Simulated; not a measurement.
# C5H12S (butyl methyl sulfide) at CCSD(T)/6-31G(d) (spherical functions)

What is the energy change on altering one bond length of C5H12S (butyl methyl sulfide) at CCSD(T)/6-31G* (spherical functions)? 

The results are computed with an electronic-structure code.

36 further runs of the same task are left out: 36 set aside as unsound or not needed. Runs told in other sessions of the task aren't counted.

### 1 The structure to begin with

The species is C5H12S (18 atoms), meant as a singlet with charge 0. SMILES: `CCCCSC`. Geometry: relaxed at PBE0-D4/def2-TZVP. This is one conformer, not always the lowest.

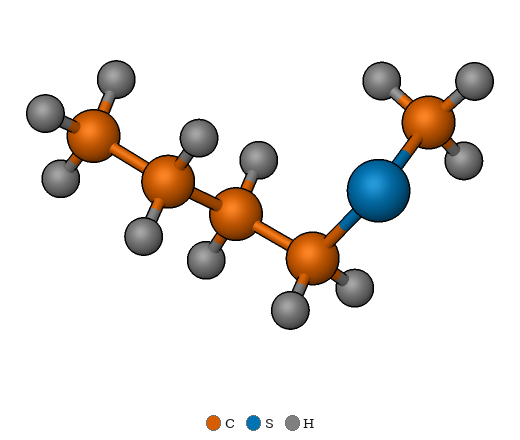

The structure, seen from a chosen angle (carbon orange, sulfur blue, hydrogen grey).

### 2 A single-point energy at CCSD(T)/6-31G(d) (spherical functions)

File molecule.yaml:

```yaml
basis:
  gaussian:
    orbitals: 6-31G_st_-spherical.json
crystal:
  periodic: [false, false, false]
  atoms:
    - {symbol: C, position_ang: [1.055610, -0.480550, 2.329440]}
    - {symbol: C, position_ang: [1.168940, -0.245100, 0.833860]}
    - {symbol: C, position_ang: [-0.016890, -0.796250, 0.061620]}
    - {symbol: C, position_ang: [0.050040, -0.549800, -1.436940]}
    - {symbol: S, position_ang: [-0.003860, 1.182010, -1.948900]}
    - {symbol: C, position_ang: [-1.707260, 1.585930, -1.546440]}
    - {symbol: H, position_ang: [0.163220, 0.003200, 2.737010]}
    - {symbol: H, position_ang: [0.985000, -1.547380, 2.560830]}
    - {symbol: H, position_ang: [1.920660, -0.081950, 2.864070]}
    - {symbol: H, position_ang: [1.260600, 0.825700, 0.628330]}
    - {symbol: H, position_ang: [2.088100, -0.707590, 0.454690]}
    - {symbol: H, position_ang: [-0.086610, -1.879390, 0.223800]}
    - {symbol: H, position_ang: [-0.945540, -0.375800, 0.464140]}
    - {symbol: H, position_ang: [0.995160, -0.925740, -1.840160]}
    - {symbol: H, position_ang: [-0.752230, -1.082490, -1.955840]}
    - {symbol: H, position_ang: [-1.879100, 2.606020, -1.891400]}
    - {symbol: H, position_ang: [-1.895560, 1.548880, -0.472570]}
    - {symbol: H, position_ang: [-2.400270, 0.920270, -2.065500]}
correlation:
  method: ccsd_t
  frozen_orbitals: {C: 1, H: 0, S: 5}
accuracy: high
scf:
  omitted_lower_state_checks: [cluster_reference, increment]
```

The basis set 6-31G* is read from a file made from the Basis Set Exchange's data (not shown).

Launch:

```bash
$ dft run molecule.yaml --threads 1 --pin off --max-ram 3480MiB --events-out events.jsonl --progress --plain --runs-dir runs
```

What it wrote, cut to the lines that bear on the results:

```text
Warning: RAYON_NUM_THREADS=1 ignored (pool sized by the plan → 1); use --threads N
Functional definition: HF
  name "HF"
[...]
2890 factors; integrals over basis functions are off by at most 8.1e-9 eV
[...]
mean field -16159.06459653 eV, -593.8346709152 hartree, gradient 1.7e-8 eV, S^2 0.000000; 0 other end points of the search recorded, 0 dependent functions left out
10 core orbitals not correlated: weight in the atoms' cores, before any rotation towards them, 1.000 or more for the frozen orbitals, at most 0.000 for the correlated occupied ones
reference -16159.06459653 eV, -593.8346709152 hartree; 19, 19 occupied and 83, 83 virtual orbitals, 2890 factors
second order -21.09824238 eV of doubles, -0.00000000 eV of singles
cycle   1  -22.48282430 eV  change    -1.4e0 eV  update   9.9e-2
[...]
cycle  20  -23.23882194 eV  change   1.2e-10 eV  update   2.0e-9
perturbative correction -0.67787306 eV, -0.0249113756 hartree
Total energy: -16182.98129154 eV, -594.7135932453 hartree
Checks for a lower state left out: cluster_reference, increment
```

It took 93 s on 1 thread of Arm Neoverse V1, shared host; peak memory 1.1 GiB.

### 3 The distorted shape

File in.yaml:

```yaml
crystal:
  periodic: [false, false, false]
  atoms:
    - {symbol: C, position_ang: [1.139271, 0.819170, 2.134831]}
    - {symbol: C, position_ang: [1.252601, 1.054620, 0.639251]}
    - {symbol: C, position_ang: [0.066771, 0.503470, -0.132989]}
    - {symbol: C, position_ang: [0.133701, 0.749920, -1.631549]}
    - {symbol: S, position_ang: [0.079801, 2.481730, -2.143509]}
    - {symbol: C, position_ang: [-1.623599, 2.885650, -1.741049]}
    - {symbol: H, position_ang: [0.246881, 1.302920, 2.542401]}
    - {symbol: H, position_ang: [1.068661, -0.247660, 2.366221]}
    - {symbol: H, position_ang: [2.004321, 1.217770, 2.669461]}
    - {symbol: H, position_ang: [1.344261, 2.125420, 0.433721]}
    - {symbol: H, position_ang: [2.171761, 0.592130, 0.260081]}
    - {symbol: H, position_ang: [-0.086610, -1.879390, 0.223800]}
    - {symbol: H, position_ang: [-0.861879, 0.923920, 0.269531]}
    - {symbol: H, position_ang: [1.078821, 0.373980, -2.034769]}
    - {symbol: H, position_ang: [-0.668569, 0.217230, -2.150449]}
    - {symbol: H, position_ang: [-1.795439, 3.905740, -2.086009]}
    - {symbol: H, position_ang: [-1.811899, 2.848600, -0.667179]}
    - {symbol: H, position_ang: [-2.316609, 2.219990, -2.260109]}
basis:
  gaussian: {orbitals: 6-31G_st_-spherical.json}
magnetization: {spin_polarized: false, initial_magnetization: 0}
correlation: {method: ccsd_t, frozen_orbitals: {C: 1, H: 0, S: 5}}
accuracy: high
scf: {omitted_lower_state_checks: [cluster_reference, increment]}
```

The basis set 6-31G* is read from a file made from the Basis Set Exchange's data (not shown).

Launch:

```bash
$ dft run in.yaml --threads 1 --pin off --max-ram 3480MiB --events-out events.jsonl --progress --plain --runs-dir runs
```

What it wrote, cut to the lines that bear on the results:

```text
Warning: RAYON_NUM_THREADS=1 ignored (pool sized by the plan → 1); use --threads N
[... 2 set-up lines as earlier in the session ...]
[...]
2897 factors; integrals over basis functions are off by at most 8.4e-9 eV
[...]
mean field -16153.66955837 eV, -593.6364069196 hartree, gradient 1.5e-8 eV, S^2 0.000000; 1 other end points of the search recorded, 0 dependent functions left out; unrestricted orbitals would lower it
10 core orbitals not correlated: weight in the atoms' cores, before any rotation towards them, 1.000 or more for the frozen orbitals, at most 0.000 for the correlated occupied ones
reference -16153.66955837 eV, -593.6364069196 hartree; 19, 19 occupied and 83, 83 virtual orbitals, 2897 factors
second order -21.77181659 eV of doubles, -0.00000000 eV of singles
cycle   1  -23.06897530 eV  change    -1.8e0 eV  update   1.7e-1
[...]
cycle  26  -24.45606974 eV  change   -2.4e-9 eV  update  6.9e-10
perturbative correction -1.00564278 eV, -0.0369566906 hartree
WARN: these amplitudes may be one of several solutions (largest doubles amplitude 0.38, level shift 0.87 eV)
Total energy: -16179.13127089 eV, -594.5721075961 hartree
Checks for a lower state left out: cluster_reference, increment
```

Run time: 1.9 min. Hardware: 1 thread of Arm Neoverse V1, shared host; peak memory 1.1 GiB.

### 4 Outcome

Level: CCSD(T)/6-31G* (spherical functions), 10 core orbitals frozen.

```
                                                          quantity          value
                                         first shape: total energy  -594.71359 Eh
         first shape: correlation energy (10 core orbitals frozen)     -878.9 mEh
                                       first shape: (T) correction     -24.91 mEh
                                        first shape: T1 diagnostic          0.008
                                     distorted shape: total energy  -594.57211 Eh
     distorted shape: correlation energy (10 core orbitals frozen)     -935.7 mEh
                                   distorted shape: (T) correction     -36.96 mEh
                                    distorted shape: T1 diagnostic          0.025
energy change with the C3–H12 bond stretched from 1.097 to 2.414 Å       3.850 eV
```

In words: One bond (distorted shape) is far stretched, which a spin-restricted single reference describes badly; perturbation theory on it can break down and give far too much correlation. With the C3–H12 bond stretched from 1.097 to 2.414 Å the energy rises by 3.85 eV (371 kJ/mol). The first shape isn't relaxed at this level, so the change isn't measured from a minimum. A restricted reference can't describe the breaking bond well at this length. The triples (first shape) make up 2.8 % of the correlation energy. The T1 diagnostic (distorted shape) of 0.025 is above the customary mark for such species, so a single reference may not serve. The restricted solution (distorted shape) is unstable to spin breaking: an unrestricted one lies lower. The triples (distorted shape) make up 3.9 % of the correlation energy.
